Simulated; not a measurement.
# Run report: SiNH3F (charge +1), molecular dynamics (part 1 of 2)

- system: SiNH3F, charge +1
- method: RKS B3LYP-D4/def2-SVP

It belongs to a series of runs on one base structure; here: dynamics from the start. Figures and captions count atoms from 1; the log counts them from 0 in places.

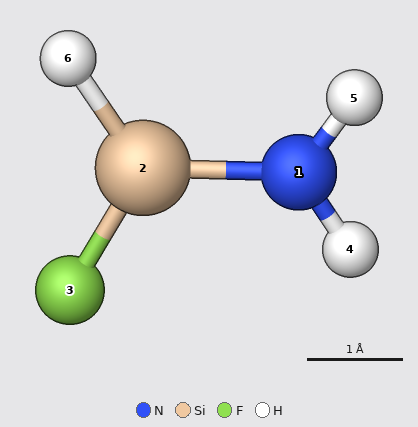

The structure as given in the input (ball-and-stick view, seen at a tilt; atoms are numbered from 1 in the order of the input). Bond lengths as drawn: F–Si 1.57 Å, H–N 1.02 Å, H–Si 1.46 Å and N–Si 1.64 Å.

Key numbers:

```csv
quantity,value
outcome,finished
mean temperature over the second half,218 K
trajectory,"150 steps, 75 fs"
ensemble,nvt_langevin
temperature in the input,400.0 K
time step,0.5 fs
potential energy (last step),−12121.9554 eV
mean-field energy (last step),−12121.8437 eV
largest force (length of the vector) (last step),1.368 eV/Å
hardware,"1 thread of Arm Neoverse V1, 24 GiB of memory available, shared host"
wall time,2.3 min
peak memory,0.096 GiB
```

So short a trajectory is not equilibrated. The logged temperature at the start can lie below the typed one, since it is counted over all degrees of freedom. The mean temperature stays far from the 400 K of the thermostat over the second half: the run isn't equilibrated.

Input file:
```yaml
crystal:
  periodic: [false, false, false]
  atoms:
    - { symbol: "N", position_ang: [-0.568239, 0.316313, -0.609036] }
    - { symbol: Si, position_ang: [0.499008, -0.213871, 0.518287] }
    - { symbol: F, position_ang: [0.463236, -1.74319, 0.89117] }
    - { symbol: H, position_ang: [-1.248394, -0.287745, -1.078421] }
    - { symbol: H, position_ang: [-0.621205, 1.290689, -0.916155] }
    - { symbol: H, position_ang: [1.475594, 0.637814, 1.194164] }
total_charge: 1
basis:
  gaussian: { orbitals: def2-SVP }
hamiltonian:
  xc: b3lyp
  dispersion: d4
md:
  timestep: 0.5
  n_steps: 150
  ensemble: nvt_langevin
  temperature: 400.0
  initial_velocities: maxwell_boltzmann
  seed: 856417
  friction: 0.005
  masses: [{ species: H, mass: 2.014 }]
scf:
  lower_state_search: "off"
```

Launched with:
```bash
dft run input.yaml --threads 1 --pin off --max-ram 2048MiB --backend cpu --events-out ev --progress --plain --runs-dir out
```

Output:
```
Engine: dft, aarch64-unknown-linux-gnu
Functional definition: B3LYP
  parameter a0 = 0.2
  parameter ax = 0.72
  parameter ac = 0.81
  exchange = (1 - a0 - ax)*slater_x + ax*b88_x + a0*exact_x
  correlation = (1 - ac)*vwn_rpa_c + ac*lyp_c
these checks for a lower state are left out or cut short: stability, starts, cluster_reference, orbital_swaps, neighbouring_geometries, increment
628 factors; integrals over basis functions are off by at most 3.9e-4 eV
mean field evaluation 1: about -12105.3700 eV, gradient 9.6e1 eV
mean field evaluation 2: about -12067.0557 eV, gradient 1.6e2 eV
mean field evaluation 4: about -12121.8636 eV, gradient 5.1e0 eV
mean field evaluation 8: about -12121.9235 eV, gradient 5.3e-2 eV
mean field -12121.92349678 eV, -445.4724719719 hartree, gradient 5.3e-6 eV, S^2 0.000000; 0 other end points of the search recorded, 0 dependent functions left out
the calculation of the forces begins
reference -12121.92367353 eV, -445.4724784674 hartree; 16, 16 occupied and 45, 45 virtual orbitals, 628 factors
md step     0: t =     0.00 fs  T =   333.3 K  F+E_penalty+E_count = -12122.03516472 eV  E_kin = 0.258520 eV  (13 SCF iters)
these checks for a lower state are left out or cut short: stability, starts, cluster_reference, orbital_swaps, neighbouring_geometries, increment
628 factors; integrals over basis functions are off by at most 3.9e-4 eV
mean field evaluation 16: about -12121.9216 eV, gradient 6.7e-1 eV
mean field -12121.92162658 eV, -445.4724032432 hartree, gradient 9.2e-6 eV, S^2 0.000000; 0 other end points of the search recorded, 0 dependent functions left out
the calculation of the forces begins
reference -12121.92180333 eV, -445.4724097386 hartree; 16, 16 occupied and 45, 45 virtual orbitals, 628 factors
md step     1: t =     0.50 fs  T =   353.2 K  F+E_penalty+E_count = -12122.03338063 eV  E_kin = 0.273895 eV  (16 SCF iters)
[... from here on the SCF iterations and repeated set-up lines of each step are left out, up to the last step ...]
md step     2: t =     1.00 fs  T =   336.0 K  F+E_penalty+E_count = -12122.02817885 eV  E_kin = 0.260575 eV  (16 SCF iters)
md step     3: t =     1.50 fs  T =   318.5 K  F+E_penalty+E_count = -12122.02009220 eV  E_kin = 0.247004 eV  (15 SCF iters)
md step     4: t =     2.00 fs  T =   300.6 K  F+E_penalty+E_count = -12122.01018368 eV  E_kin = 0.233127 eV  (15 SCF iters)
md step     5: t =     2.50 fs  T =   268.7 K  F+E_penalty+E_count = -12122.00063977 eV  E_kin = 0.208425 eV  (15 SCF iters)
md step     6: t =     3.00 fs  T =   271.6 K  F+E_penalty+E_count = -12121.99255295 eV  E_kin = 0.210637 eV  (15 SCF iters)
md step     7: t =     3.50 fs  T =   244.5 K  F+E_penalty+E_count = -12121.98549347 eV  E_kin = 0.189647 eV  (15 SCF iters)
md step     8: t =     4.00 fs  T =   239.5 K  F+E_penalty+E_count = -12121.97947878 eV  E_kin = 0.185739 eV  (15 SCF iters)
md step     9: t =     4.50 fs  T =   251.7 K  F+E_penalty+E_count = -12121.97378330 eV  E_kin = 0.195198 eV  (15 SCF iters)
md step    10: t =     5.00 fs  T =   256.8 K  F+E_penalty+E_count = -12121.96723854 eV  E_kin = 0.199171 eV  (15 SCF iters)
md step    11: t =     5.50 fs  T =   237.9 K  F+E_penalty+E_count = -12121.95992372 eV  E_kin = 0.184471 eV  (16 SCF iters)
md step    12: t =     6.00 fs  T =   211.7 K  F+E_penalty+E_count = -12121.95172726 eV  E_kin = 0.164154 eV  (16 SCF iters)
md step    13: t =     6.50 fs  T =   207.7 K  F+E_penalty+E_count = -12121.94267246 eV  E_kin = 0.161083 eV  (16 SCF iters)
md step    14: t =     7.00 fs  T =   213.2 K  F+E_penalty+E_count = -12121.93321033 eV  E_kin = 0.165329 eV  (16 SCF iters)
md step    15: t =     7.50 fs  T =   214.7 K  F+E_penalty+E_count = -12121.92374991 eV  E_kin = 0.166547 eV  (16 SCF iters)
md step    16: t =     8.00 fs  T =   206.0 K  F+E_penalty+E_count = -12121.91508713 eV  E_kin = 0.159739 eV  (16 SCF iters)
md step    17: t =     8.50 fs  T =   182.6 K  F+E_penalty+E_count = -12121.90842205 eV  E_kin = 0.141585 eV  (15 SCF iters)
md step    18: t =     9.00 fs  T =   182.9 K  F+E_penalty+E_count = -12121.90354524 eV  E_kin = 0.141859 eV  (16 SCF iters)
md step    19: t =     9.50 fs  T =   185.9 K  F+E_penalty+E_count = -12121.89992120 eV  E_kin = 0.144161 eV  (15 SCF iters)
md step    20: t =    10.00 fs  T =   189.4 K  F+E_penalty+E_count = -12121.89865472 eV  E_kin = 0.146865 eV  (16 SCF iters)
md step    21: t =    10.50 fs  T =   198.7 K  F+E_penalty+E_count = -12121.89961928 eV  E_kin = 0.154142 eV  (16 SCF iters)
md step    22: t =    11.00 fs  T =   193.4 K  F+E_penalty+E_count = -12121.90216348 eV  E_kin = 0.149994 eV  (16 SCF iters)
md step    23: t =    11.50 fs  T =   194.3 K  F+E_penalty+E_count = -12121.90515999 eV  E_kin = 0.150653 eV  (16 SCF iters)
md step    24: t =    12.00 fs  T =   196.4 K  F+E_penalty+E_count = -12121.90754113 eV  E_kin = 0.152325 eV  (15 SCF iters)
md step    25: t =    12.50 fs  T =   196.2 K  F+E_penalty+E_count = -12121.90929122 eV  E_kin = 0.152143 eV  (15 SCF iters)
md step    26: t =    13.00 fs  T =   202.0 K  F+E_penalty+E_count = -12121.91007246 eV  E_kin = 0.156671 eV  (16 SCF iters)
md step    27: t =    13.50 fs  T =   193.5 K  F+E_penalty+E_count = -12121.90876949 eV  E_kin = 0.150045 eV  (16 SCF iters)
md step    28: t =    14.00 fs  T =   196.3 K  F+E_penalty+E_count = -12121.90494079 eV  E_kin = 0.152280 eV  (16 SCF iters)
md step    29: t =    14.50 fs  T =   195.5 K  F+E_penalty+E_count = -12121.89900637 eV  E_kin = 0.151599 eV  (16 SCF iters)
md step    30: t =    15.00 fs  T =   177.9 K  F+E_penalty+E_count = -12121.89256623 eV  E_kin = 0.137970 eV  (16 SCF iters)
md step    31: t =    15.50 fs  T =   162.7 K  F+E_penalty+E_count = -12121.88776795 eV  E_kin = 0.126174 eV  (16 SCF iters)
md step    32: t =    16.00 fs  T =   158.8 K  F+E_penalty+E_count = -12121.88510752 eV  E_kin = 0.123181 eV  (16 SCF iters)
md step    33: t =    16.50 fs  T =   169.2 K  F+E_penalty+E_count = -12121.88486011 eV  E_kin = 0.131229 eV  (16 SCF iters)
md step    34: t =    17.00 fs  T =   168.7 K  F+E_penalty+E_count = -12121.88641671 eV  E_kin = 0.130837 eV  (16 SCF iters)
md step    35: t =    17.50 fs  T =   177.7 K  F+E_penalty+E_count = -12121.88814325 eV  E_kin = 0.137780 eV  (16 SCF iters)
md step    36: t =    18.00 fs  T =   188.0 K  F+E_penalty+E_count = -12121.88887342 eV  E_kin = 0.145785 eV  (16 SCF iters)
md step    37: t =    18.50 fs  T =   185.7 K  F+E_penalty+E_count = -12121.88745431 eV  E_kin = 0.144015 eV  (16 SCF iters)
md step    38: t =    19.00 fs  T =   191.0 K  F+E_penalty+E_count = -12121.88344389 eV  E_kin = 0.148144 eV  (16 SCF iters)
md step    39: t =    19.50 fs  T =   185.7 K  F+E_penalty+E_count = -12121.87708540 eV  E_kin = 0.144031 eV  (16 SCF iters)
md step    40: t =    20.00 fs  T =   180.9 K  F+E_penalty+E_count = -12121.86851119 eV  E_kin = 0.140318 eV  (16 SCF iters)
md step    41: t =    20.50 fs  T =   168.6 K  F+E_penalty+E_count = -12121.85851792 eV  E_kin = 0.130734 eV  (16 SCF iters)
md step    42: t =    21.00 fs  T =   170.2 K  F+E_penalty+E_count = -12121.84845019 eV  E_kin = 0.132031 eV  (16 SCF iters)
md step    43: t =    21.50 fs  T =   164.6 K  F+E_penalty+E_count = -12121.83900306 eV  E_kin = 0.127685 eV  (16 SCF iters)
md step    44: t =    22.00 fs  T =   155.6 K  F+E_penalty+E_count = -12121.83129911 eV  E_kin = 0.120692 eV  (16 SCF iters)
md step    45: t =    22.50 fs  T =   160.9 K  F+E_penalty+E_count = -12121.82641368 eV  E_kin = 0.124769 eV  (13 SCF iters)
md step    46: t =    23.00 fs  T =   146.7 K  F+E_penalty+E_count = -12121.82480607 eV  E_kin = 0.113777 eV  (13 SCF iters)
md step    47: t =    23.50 fs  T =   140.6 K  F+E_penalty+E_count = -12121.82615228 eV  E_kin = 0.109049 eV  (14 SCF iters)
md step    48: t =    24.00 fs  T =   145.1 K  F+E_penalty+E_count = -12121.83033189 eV  E_kin = 0.112535 eV  (13 SCF iters)
md step    49: t =    24.50 fs  T =   161.8 K  F+E_penalty+E_count = -12121.83691041 eV  E_kin = 0.125472 eV  (13 SCF iters)
md step    50: t =    25.00 fs  T =   173.9 K  F+E_penalty+E_count = -12121.84520801 eV  E_kin = 0.134863 eV  (16 SCF iters)
md step    51: t =    25.50 fs  T =   193.2 K  F+E_penalty+E_count = -12121.85418639 eV  E_kin = 0.149837 eV  (16 SCF iters)
md step    52: t =    26.00 fs  T =   193.3 K  F+E_penalty+E_count = -12121.86256861 eV  E_kin = 0.149954 eV  (16 SCF iters)
md step    53: t =    26.50 fs  T =   212.5 K  F+E_penalty+E_count = -12121.86956830 eV  E_kin = 0.164790 eV  (16 SCF iters)
md step    54: t =    27.00 fs  T =   208.7 K  F+E_penalty+E_count = -12121.87435406 eV  E_kin = 0.161872 eV  (16 SCF iters)
md step    55: t =    27.50 fs  T =   216.8 K  F+E_penalty+E_count = -12121.87695749 eV  E_kin = 0.168124 eV  (15 SCF iters)
md step    56: t =    28.00 fs  T =   226.7 K  F+E_penalty+E_count = -12121.87799516 eV  E_kin = 0.175837 eV  (15 SCF iters)
md step    57: t =    28.50 fs  T =   212.3 K  F+E_penalty+E_count = -12121.87823687 eV  E_kin = 0.164629 eV  (15 SCF iters)
md step    58: t =    29.00 fs  T =   227.5 K  F+E_penalty+E_count = -12121.87888677 eV  E_kin = 0.176447 eV  (15 SCF iters)
md step    59: t =    29.50 fs  T =   239.2 K  F+E_penalty+E_count = -12121.88027481 eV  E_kin = 0.185481 eV  (15 SCF iters)
md step    60: t =    30.00 fs  T =   237.4 K  F+E_penalty+E_count = -12121.88234873 eV  E_kin = 0.184131 eV  (15 SCF iters)
md step    61: t =    30.50 fs  T =   257.7 K  F+E_penalty+E_count = -12121.88518832 eV  E_kin = 0.199875 eV  (15 SCF iters)
md step    62: t =    31.00 fs  T =   250.1 K  F+E_penalty+E_count = -12121.88818282 eV  E_kin = 0.193942 eV  (15 SCF iters)
md step    63: t =    31.50 fs  T =   257.0 K  F+E_penalty+E_count = -12121.89090882 eV  E_kin = 0.199324 eV  (15 SCF iters)
md step    64: t =    32.00 fs  T =   246.1 K  F+E_penalty+E_count = -12121.89337002 eV  E_kin = 0.190884 eV  (15 SCF iters)
md step    65: t =    32.50 fs  T =   247.3 K  F+E_penalty+E_count = -12121.89504396 eV  E_kin = 0.191761 eV  (15 SCF iters)
md step    66: t =    33.00 fs  T =   248.3 K  F+E_penalty+E_count = -12121.89579403 eV  E_kin = 0.192608 eV  (14 SCF iters)
md step    67: t =    33.50 fs  T =   254.7 K  F+E_penalty+E_count = -12121.89621855 eV  E_kin = 0.197501 eV  (16 SCF iters)
md step    68: t =    34.00 fs  T =   255.5 K  F+E_penalty+E_count = -12121.89656408 eV  E_kin = 0.198122 eV  (16 SCF iters)
md step    69: t =    34.50 fs  T =   240.6 K  F+E_penalty+E_count = -12121.89722189 eV  E_kin = 0.186580 eV  (16 SCF iters)
md step    70: t =    35.00 fs  T =   248.4 K  F+E_penalty+E_count = -12121.89881832 eV  E_kin = 0.192614 eV  (16 SCF iters)
md step    71: t =    35.50 fs  T =   252.4 K  F+E_penalty+E_count = -12121.90105808 eV  E_kin = 0.195757 eV  (16 SCF iters)
md step    72: t =    36.00 fs  T =   247.8 K  F+E_penalty+E_count = -12121.90378157 eV  E_kin = 0.192160 eV  (16 SCF iters)
md step    73: t =    36.50 fs  T =   231.6 K  F+E_penalty+E_count = -12121.90769098 eV  E_kin = 0.179591 eV  (16 SCF iters)
md step    74: t =    37.00 fs  T =   252.6 K  F+E_penalty+E_count = -12121.91364479 eV  E_kin = 0.195918 eV  (16 SCF iters)
md step    75: t =    37.50 fs  T =   246.4 K  F+E_penalty+E_count = -12121.92084320 eV  E_kin = 0.191096 eV  (16 SCF iters)
md step    76: t =    38.00 fs  T =   271.6 K  F+E_penalty+E_count = -12121.92794360 eV  E_kin = 0.210638 eV  (16 SCF iters)
md step    77: t =    38.50 fs  T =   263.8 K  F+E_penalty+E_count = -12121.93324817 eV  E_kin = 0.204619 eV  (16 SCF iters)
md step    78: t =    39.00 fs  T =   266.0 K  F+E_penalty+E_count = -12121.93602197 eV  E_kin = 0.206297 eV  (16 SCF iters)
md step    79: t =    39.50 fs  T =   258.7 K  F+E_penalty+E_count = -12121.93654788 eV  E_kin = 0.200674 eV  (16 SCF iters)
md step    80: t =    40.00 fs  T =   270.3 K  F+E_penalty+E_count = -12121.93481549 eV  E_kin = 0.209600 eV  (16 SCF iters)
md step    81: t =    40.50 fs  T =   277.7 K  F+E_penalty+E_count = -12121.93120866 eV  E_kin = 0.215407 eV  (16 SCF iters)
md step    82: t =    41.00 fs  T =   282.7 K  F+E_penalty+E_count = -12121.92683722 eV  E_kin = 0.219269 eV  (16 SCF iters)
md step    83: t =    41.50 fs  T =   285.8 K  F+E_penalty+E_count = -12121.92239536 eV  E_kin = 0.221650 eV  (16 SCF iters)
md step    84: t =    42.00 fs  T =   285.3 K  F+E_penalty+E_count = -12121.91790682 eV  E_kin = 0.221269 eV  (16 SCF iters)
md step    85: t =    42.50 fs  T =   263.8 K  F+E_penalty+E_count = -12121.91477014 eV  E_kin = 0.204595 eV  (16 SCF iters)
md step    86: t =    43.00 fs  T =   259.7 K  F+E_penalty+E_count = -12121.91422376 eV  E_kin = 0.201403 eV  (15 SCF iters)
md step    87: t =    43.50 fs  T =   266.8 K  F+E_penalty+E_count = -12121.91629090 eV  E_kin = 0.206902 eV  (16 SCF iters)
md step    88: t =    44.00 fs  T =   270.9 K  F+E_penalty+E_count = -12121.91960834 eV  E_kin = 0.210084 eV  (16 SCF iters)
md step    89: t =    44.50 fs  T =   270.9 K  F+E_penalty+E_count = -12121.92256255 eV  E_kin = 0.210076 eV  (16 SCF iters)
md step    90: t =    45.00 fs  T =   263.0 K  F+E_penalty+E_count = -12121.92420686 eV  E_kin = 0.204008 eV  (16 SCF iters)
md step    91: t =    45.50 fs  T =   271.2 K  F+E_penalty+E_count = -12121.92442898 eV  E_kin = 0.210304 eV  (16 SCF iters)
md step    92: t =    46.00 fs  T =   276.1 K  F+E_penalty+E_count = -12121.92324110 eV  E_kin = 0.214127 eV  (16 SCF iters)
md step    93: t =    46.50 fs  T =   268.7 K  F+E_penalty+E_count = -12121.92057293 eV  E_kin = 0.208400 eV  (16 SCF iters)
md step    94: t =    47.00 fs  T =   253.7 K  F+E_penalty+E_count = -12121.91641769 eV  E_kin = 0.196784 eV  (16 SCF iters)
md step    95: t =    47.50 fs  T =   252.2 K  F+E_penalty+E_count = -12121.91071323 eV  E_kin = 0.195615 eV  (15 SCF iters)
md step    96: t =    48.00 fs  T =   243.4 K  F+E_penalty+E_count = -12121.90399664 eV  E_kin = 0.188782 eV  (16 SCF iters)
md step    97: t =    48.50 fs  T =   239.0 K  F+E_penalty+E_count = -12121.89728147 eV  E_kin = 0.185386 eV  (16 SCF iters)
md step    98: t =    49.00 fs  T =   217.1 K  F+E_penalty+E_count = -12121.89127539 eV  E_kin = 0.168396 eV  (16 SCF iters)
md step    99: t =    49.50 fs  T =   203.8 K  F+E_penalty+E_count = -12121.88617948 eV  E_kin = 0.158094 eV  (16 SCF iters)
md step   100: t =    50.00 fs  T =   188.5 K  F+E_penalty+E_count = -12121.88196937 eV  E_kin = 0.146191 eV  (16 SCF iters)
md step   101: t =    50.50 fs  T =   187.4 K  F+E_penalty+E_count = -12121.87869810 eV  E_kin = 0.145337 eV  (15 SCF iters)
md step   102: t =    51.00 fs  T =   171.7 K  F+E_penalty+E_count = -12121.87622675 eV  E_kin = 0.133186 eV  (16 SCF iters)
md step   103: t =    51.50 fs  T =   180.6 K  F+E_penalty+E_count = -12121.87467733 eV  E_kin = 0.140072 eV  (16 SCF iters)
md step   104: t =    52.00 fs  T =   161.8 K  F+E_penalty+E_count = -12121.87371817 eV  E_kin = 0.125520 eV  (16 SCF iters)
md step   105: t =    52.50 fs  T =   155.4 K  F+E_penalty+E_count = -12121.87367616 eV  E_kin = 0.120537 eV  (16 SCF iters)
md step   106: t =    53.00 fs  T =   143.9 K  F+E_penalty+E_count = -12121.87440242 eV  E_kin = 0.111619 eV  (16 SCF iters)
md step   107: t =    53.50 fs  T =   138.4 K  F+E_penalty+E_count = -12121.87565368 eV  E_kin = 0.107299 eV  (16 SCF iters)
md step   108: t =    54.00 fs  T =   144.1 K  F+E_penalty+E_count = -12121.87808757 eV  E_kin = 0.111734 eV  (16 SCF iters)
md step   109: t =    54.50 fs  T =   158.4 K  F+E_penalty+E_count = -12121.88277994 eV  E_kin = 0.122870 eV  (16 SCF iters)
md step   110: t =    55.00 fs  T =   157.3 K  F+E_penalty+E_count = -12121.88964890 eV  E_kin = 0.122028 eV  (16 SCF iters)
md step   111: t =    55.50 fs  T =   153.2 K  F+E_penalty+E_count = -12121.89792413 eV  E_kin = 0.118852 eV  (16 SCF iters)
md step   112: t =    56.00 fs  T =   168.8 K  F+E_penalty+E_count = -12121.90614856 eV  E_kin = 0.130949 eV  (16 SCF iters)
md step   113: t =    56.50 fs  T =   171.1 K  F+E_penalty+E_count = -12121.91366009 eV  E_kin = 0.132671 eV  (16 SCF iters)
md step   114: t =    57.00 fs  T =   164.8 K  F+E_penalty+E_count = -12121.92125059 eV  E_kin = 0.127798 eV  (16 SCF iters)
md step   115: t =    57.50 fs  T =   178.7 K  F+E_penalty+E_count = -12121.92856762 eV  E_kin = 0.138599 eV  (16 SCF iters)
md step   116: t =    58.00 fs  T =   185.3 K  F+E_penalty+E_count = -12121.93525239 eV  E_kin = 0.143683 eV  (16 SCF iters)
md step   117: t =    58.50 fs  T =   197.0 K  F+E_penalty+E_count = -12121.94137313 eV  E_kin = 0.152750 eV  (16 SCF iters)
md step   118: t =    59.00 fs  T =   208.2 K  F+E_penalty+E_count = -12121.94676298 eV  E_kin = 0.161434 eV  (16 SCF iters)
md step   119: t =    59.50 fs  T =   196.6 K  F+E_penalty+E_count = -12121.95108580 eV  E_kin = 0.152470 eV  (16 SCF iters)
md step   120: t =    60.00 fs  T =   187.5 K  F+E_penalty+E_count = -12121.95453828 eV  E_kin = 0.145442 eV  (16 SCF iters)
md step   121: t =    60.50 fs  T =   194.9 K  F+E_penalty+E_count = -12121.95769997 eV  E_kin = 0.151118 eV  (16 SCF iters)
md step   122: t =    61.00 fs  T =   192.2 K  F+E_penalty+E_count = -12121.96100323 eV  E_kin = 0.149053 eV  (16 SCF iters)
md step   123: t =    61.50 fs  T =   214.7 K  F+E_penalty+E_count = -12121.96464090 eV  E_kin = 0.166539 eV  (16 SCF iters)
md step   124: t =    62.00 fs  T =   220.6 K  F+E_penalty+E_count = -12121.96860043 eV  E_kin = 0.171090 eV  (16 SCF iters)
md step   125: t =    62.50 fs  T =   235.4 K  F+E_penalty+E_count = -12121.97251561 eV  E_kin = 0.182555 eV  (16 SCF iters)
md step   126: t =    63.00 fs  T =   239.4 K  F+E_penalty+E_count = -12121.97564205 eV  E_kin = 0.185666 eV  (16 SCF iters)
md step   127: t =    63.50 fs  T =   258.2 K  F+E_penalty+E_count = -12121.97853054 eV  E_kin = 0.200274 eV  (16 SCF iters)
md step   128: t =    64.00 fs  T =   248.0 K  F+E_penalty+E_count = -12121.98028547 eV  E_kin = 0.192334 eV  (16 SCF iters)
md step   129: t =    64.50 fs  T =   248.4 K  F+E_penalty+E_count = -12121.98046852 eV  E_kin = 0.192618 eV  (16 SCF iters)
md step   130: t =    65.00 fs  T =   255.5 K  F+E_penalty+E_count = -12121.98010971 eV  E_kin = 0.198136 eV  (16 SCF iters)
md step   131: t =    65.50 fs  T =   257.1 K  F+E_penalty+E_count = -12121.97947948 eV  E_kin = 0.199421 eV  (15 SCF iters)
md step   132: t =    66.00 fs  T =   250.3 K  F+E_penalty+E_count = -12121.97930979 eV  E_kin = 0.194129 eV  (15 SCF iters)
md step   133: t =    66.50 fs  T =   249.5 K  F+E_penalty+E_count = -12121.97909453 eV  E_kin = 0.193537 eV  (15 SCF iters)
md step   134: t =    67.00 fs  T =   240.7 K  F+E_penalty+E_count = -12121.97734103 eV  E_kin = 0.186677 eV  (15 SCF iters)
md step   135: t =    67.50 fs  T =   232.6 K  F+E_penalty+E_count = -12121.97352248 eV  E_kin = 0.180377 eV  (15 SCF iters)
md step   136: t =    68.00 fs  T =   213.6 K  F+E_penalty+E_count = -12121.96846551 eV  E_kin = 0.165659 eV  (15 SCF iters)
md step   137: t =    68.50 fs  T =   194.3 K  F+E_penalty+E_count = -12121.96317041 eV  E_kin = 0.150672 eV  (15 SCF iters)
md step   138: t =    69.00 fs  T =   197.4 K  F+E_penalty+E_count = -12121.95748086 eV  E_kin = 0.153123 eV  (15 SCF iters)
md step   139: t =    69.50 fs  T =   193.5 K  F+E_penalty+E_count = -12121.95116586 eV  E_kin = 0.150053 eV  (15 SCF iters)
md step   140: t =    70.00 fs  T =   190.5 K  F+E_penalty+E_count = -12121.94509783 eV  E_kin = 0.147720 eV  (15 SCF iters)
md step   141: t =    70.50 fs  T =   182.5 K  F+E_penalty+E_count = -12121.94090070 eV  E_kin = 0.141567 eV  (16 SCF iters)
md step   142: t =    71.00 fs  T =   184.2 K  F+E_penalty+E_count = -12121.93897907 eV  E_kin = 0.142874 eV  (16 SCF iters)
md step   143: t =    71.50 fs  T =   173.1 K  F+E_penalty+E_count = -12121.93880728 eV  E_kin = 0.134279 eV  (16 SCF iters)
md step   144: t =    72.00 fs  T =   181.5 K  F+E_penalty+E_count = -12121.94001565 eV  E_kin = 0.140753 eV  (16 SCF iters)
```
